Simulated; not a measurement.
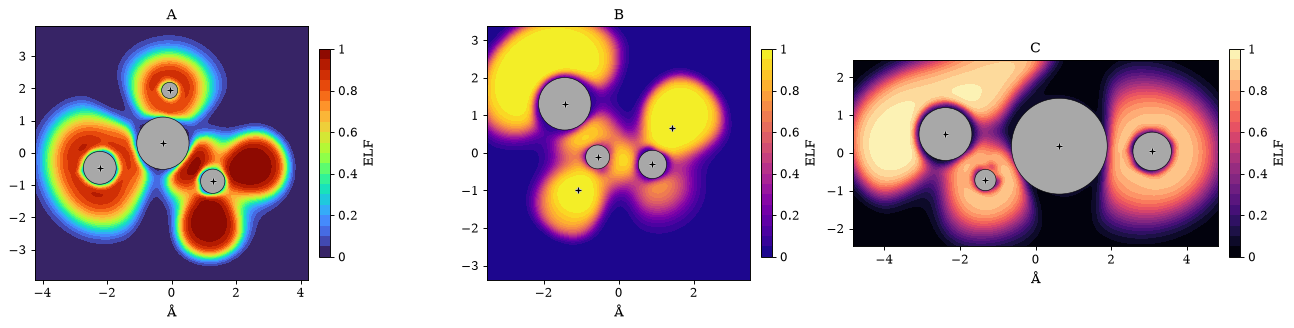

The electron localisation function of 3 systems, each on a plane through atoms (crosses mark nuclei in the plane; grey discs cover the cores).

All numbers below come from isolated molecule in a Gaussian basis; Kohn-Sham density functional theory, functional PBE0.

System 1: CaClOSi (SMILES [Cl][Ca-]1[O+]=[Si]1) (doublet), the molecular plane. Geometry: r2SCAN-D4/def2-SVP.

```xyz
4

Ca    0.0029   -0.3677    0.8315
Cl   -0.8826   -2.5030   -0.0072
O     1.6167    0.9059    1.4647
Si    0.9518    2.3178    1.8656
```

System 2: CH$_{2}$AlCl$_{2}$F, the plane of atoms C1, Al2 and F5. Geometry: B3LYP/6-31G*.

| atom | x (Å) | y (Å) | z (Å) |
| --- | --- | --- | --- |
| C | -1.0302 | 2.2405 | -0.6005 |
| Al | 0.8877 | 1.9607 | -0.4639 |
| Cl | 2.1699 | 2.3800 | -2.0737 |
| Cl | -1.1721 | 0.4628 | -1.1953 |
| F | 1.5458 | 1.4112 | 0.9488 |
| H | -1.6355 | 2.3100 | 0.3030 |
| H | -1.4398 | 2.8629 | -1.3954 |

System 3: CH$_{4}$NSi (charge +1), the plane of atoms C1, N2 and Si3. Geometry: PBE0-D3(BJ)/def2-SVP.

```yaml
atoms:
  - { symbol: C, position_ang: [-1.7680, 0.4284, 1.3457] }
  - { symbol: N, position_ang: [-2.5674, -0.6242, 0.6951] }
  - { symbol: Si, position_ang: [-3.1757, -0.6874, -0.8529] }
  - { symbol: H, position_ang: [-0.8009, 0.0139, 1.6635] }
  - { symbol: H, position_ang: [-1.5852, 1.2590, 0.6508] }
  - { symbol: H, position_ang: [-2.3078, 0.8130, 2.2224] }
  - { symbol: H, position_ang: [-2.7550, -1.4175, 1.3217] }
```

### Match each panel to its system.

Panel A is system 2, CH$_{2}$AlCl$_{2}$F: the plane holds C, Al, Cl and F. Al–F (1.65 Å): the ELF peaks at about 0.85 in the valence shell of F, 0.6 Å from its nucleus, and is about 0.35 at the midpoint. Panel B is system 3, CH$_{4}$NSi: the plane holds C, N, Si and H. C–N (1.47 Å): the ELF peaks at about 0.90 between the atoms; a shared electron pair. Panel C is system 1, CaClOSi: the plane holds Ca, Cl, O and Si. Si–O (1.61 Å): the ELF peaks at about 0.85 between the atoms (a polar covalent bond).

Run times: 3 timed runs behind this (inputs of 4 to 7 atoms) took 5.4 to 43 s of wall time each, on one thread of AMD EPYC (Zen 3). Launch command: `dft run input.yaml --threads 1 --pin off --max-ram 2610MiB --events-out events.jsonl --progress --plain --runs-dir runs`. The hosts were shared, and the program was a development build.
